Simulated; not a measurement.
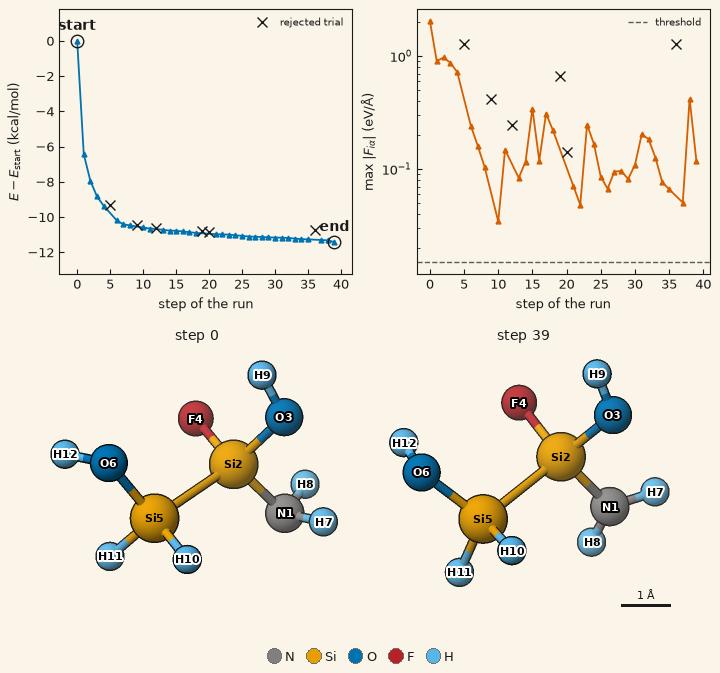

First and last geometry of a relaxation of Si₂NH₆O₂F, with the history of the run. A ball-and-stick model, seen at a tilt.

The run was meant to prepare an end point of a later path (inversion) calculation, from a guessed geometry; whether the relaxed structure still is that end point isn't judged here.

These are results of an electronic-structure code, RKS r2SCAN/6-31G*, not measurements.

Input
```yaml
crystal:
  periodic: [false, false, false]
  atoms:
    - { symbol: "N", position_ang: [-1.4514, -1.6339, 0.3333] }
    - { symbol: Si, position_ang: [-0.4613, -0.285, 0.581] }
    - { symbol: O, position_ang: [-1.5465, 0.9628, 0.8361] }
    - { symbol: F, position_ang: [0.3604, -0.5538, 1.9652] }
    - { symbol: Si, position_ang: [1.0942, 0.2019, -1.1502] }
    - { symbol: O, position_ang: [1.9761, 1.5929, -0.7784] }
    - { symbol: H, position_ang: [-2.2723, -1.2338, -0.1956] }
    - { symbol: H, position_ang: [-1.8359, -1.8325, 1.2238] }
    - { symbol: H, position_ang: [-1.1163, 1.7567, 1.3177] }
    - { symbol: H, position_ang: [0.3849, 0.4412, -2.3944] }
    - { symbol: H, position_ang: [2.0551, -0.8993, -1.2877] }
    - { symbol: H, position_ang: [2.89, 1.4278, -0.4167] }
basis:
  gaussian: { orbitals: "6-31G*" }
hamiltonian:
  xc: r2scan
relax:
  f_tol: 0.015
  max_steps: 40
```

Run as
```bash
dft run input.yaml --threads 2 --pin off --max-ram 3072MiB --backend cpu --events-out ev --progress --plain --runs-dir out
```

### Did the run converge, and what did it change?

The relaxation stopped without meeting its thresholds, so the last structure isn't shown to be converged. It used up its limit of 40 steps. H8 moves most after the best rigid fit: 1.45 Å. By element the largest moves are H 1.45 Å, F 0.56 Å, O 0.44 Å, Si 0.26 Å, N 0.20 Å. Near-neighbour distances that change, for instance: O3–H9 1.023 → 0.966 Å, Si2–Si5 2.378 → 2.331 Å, N1–H7 1.055 → 1.013 Å, Si5–H10 1.452 → 1.486 Å. Among the angles between lasting bonds that change: Si2–N1–H7 103.1° → 120.9°, Si2–N1–H8 104.8° → 122.2°, H7–N1–H8 103.0° → 112.6°. Among other motions, groups turn about Si5–O6 by about 55°, Si2–Si5 by about 20°. The energy falls by 11.4 kcal/mol in 33 accepted moves (39 points after the start). The largest force component goes from 2 to 0.12 eV/Å. The line search rejected the trial steps at points 5, 9, 12, 19, 20, 36 of the run, counted from 0.

```csv
step,"E − E(0), kcal/mol","largest force component, eV/Å",note
0,0.00,2.0493,
1,-6.43,0.9023,
2,-7.93,0.9710,
3,-8.82,0.8701,
4,-9.35,0.7219,
5,-9.34,1.2833,rejected
6,-10.18,0.2407,
7,-10.40,0.1609,
8,-10.47,0.1049,
9,-10.46,0.4192,rejected
10,-10.58,0.0344,
12,-10.64,0.2477,rejected
13,-10.71,0.0836,
15,-10.77,0.3421,
16,-10.81,0.1190,
18,-10.89,0.2206,
19,-10.80,0.6644,rejected
21,-10.96,0.0706,
22,-10.98,0.0484,
24,-11.02,0.1669,
25,-11.06,0.0855,
27,-11.11,0.0950,
28,-11.12,0.0963,
30,-11.16,0.1088,
31,-11.16,0.2040,
33,-11.21,0.1261,
34,-11.25,0.0766,
36,-10.76,1.2835,rejected
37,-11.29,0.0506,
39,-11.42,0.1170,
```

Time and hardware: the r2SCAN/6-31G* relaxation behind this (12 atoms in its input) lasted 89 s of wall time on 2 threads of Intel Xeon 6975P-C (Granite Rapids), with a peak memory of 0.22 GiB. The host was shared, so the time is rough. The program was a development build.
